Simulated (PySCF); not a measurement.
## Electronic structure of C$_{3}$H$_{10}$FSi$_{2}$ (SMILES FC[C@H]([SiH3])[CH][SiH3]) (doublet) in real space

```xyz
16

F    -2.0974   -1.3034   -1.0543
C    -0.7518   -1.0731   -0.8767
C    -0.4824   -0.5373    0.5147
Si   -1.5526    1.0635    0.8218
C     0.9125   -0.1807    0.7494
Si    2.1500    0.2930   -0.5373
H    -0.4481   -0.3605   -1.6482
H    -0.2477   -2.0312   -1.0459
H    -0.8338   -1.2714    1.2485
H    -1.1142    2.0611   -0.1517
H    -1.2711    1.4856    2.1933
H    -2.9648    0.7308    0.6594
H     1.1961   -0.1362    1.7912
H     1.7208    1.4638   -1.3224
H     3.4050    0.6038    0.1455
H     2.3719   -0.7987   -1.4989
```

Geometry: GFN2-xTB.

Level of theory: PySCF, UKS B3LYP, pcH-1 on C F H Si, non-relativistic, mean-field spin-orbit, GIAO.

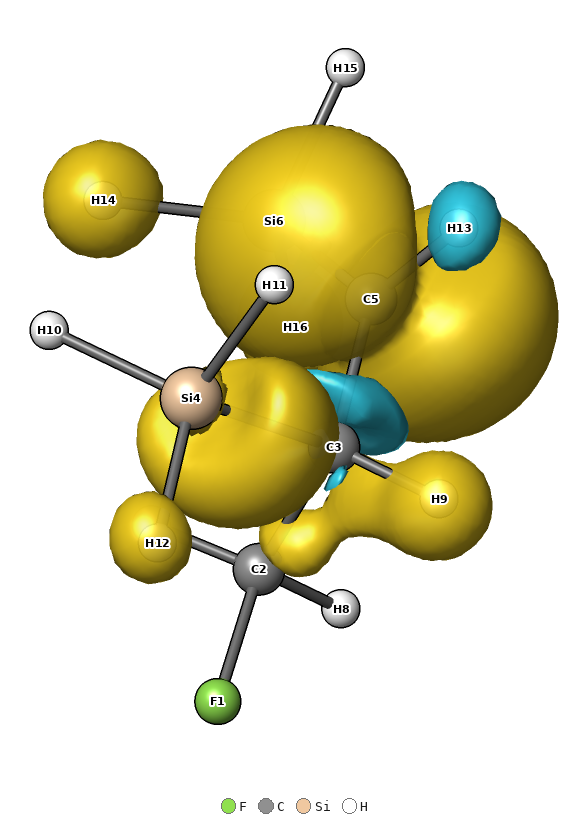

Figure 1. Isosurfaces of the spin density (α minus β) at +0.015 (yellow) and −0.015 e/Å³ (cyan), seen at an oblique angle.

> Where is the unpaired spin?

The unpaired spin (1 electron) lies mostly on C5 (about 0.6) and Si4 (about 0.1), in electrons by Hirshfeld's partition.

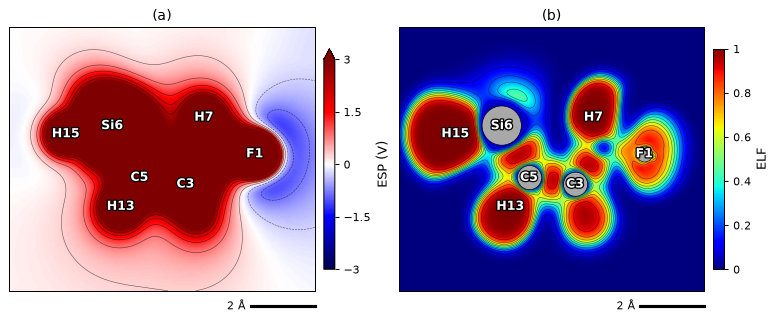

Figure 2. (a) molecular electrostatic potential; (b) electron localisation function on the plane of atoms Si6, C5 and H13. Grey discs cover the atomic cores in the ELF map.

> Read the bonding off the picture.

- The plane passes through F, C, Si and H nuclei.
- C–C (1.46 Å): the ELF peaks at about 0.95 between the atoms; a covalent bond.
- C–Si (1.85 Å): the ELF peaks at about 0.95 between the atoms: localised, covalent bonding.
- C–H (1.08 Å): the ELF climbs to about 1 towards the hydrogen, as it does in any bond to H; an ordinary covalent bond to hydrogen.
- Si–H (1.46 Å): the ELF climbs to about 1 towards the hydrogen.
- The ELF also peaks beside F1, away from the bonds: non-bonding electrons, paired or unpaired.
- In this plane, outside the dense part of the molecule, the potential is most negative (−1.1 V) near F1.

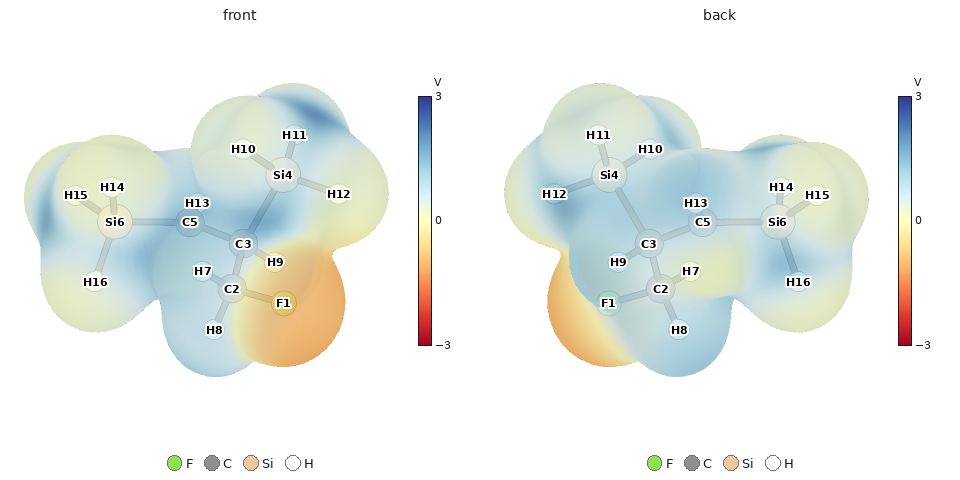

Figure 3. The molecular electrostatic potential painted on the density surface at 0.004 e/bohr³, seen from the front and from behind; red is negative and blue positive.

> Where is the surface potential most negative and most positive?

The most negative region (about −1.1 V, or −25 kcal/mol for a unit charge) lies over F1, the most positive (about +1.9 V, or +44 kcal/mol for a unit charge) over Si4.

Run time: the PySCF run behind this (16 atoms in its input) took 81 s on one thread of Arm Neoverse V2, with a peak memory of 0.96 GiB. The host was shared with other jobs.
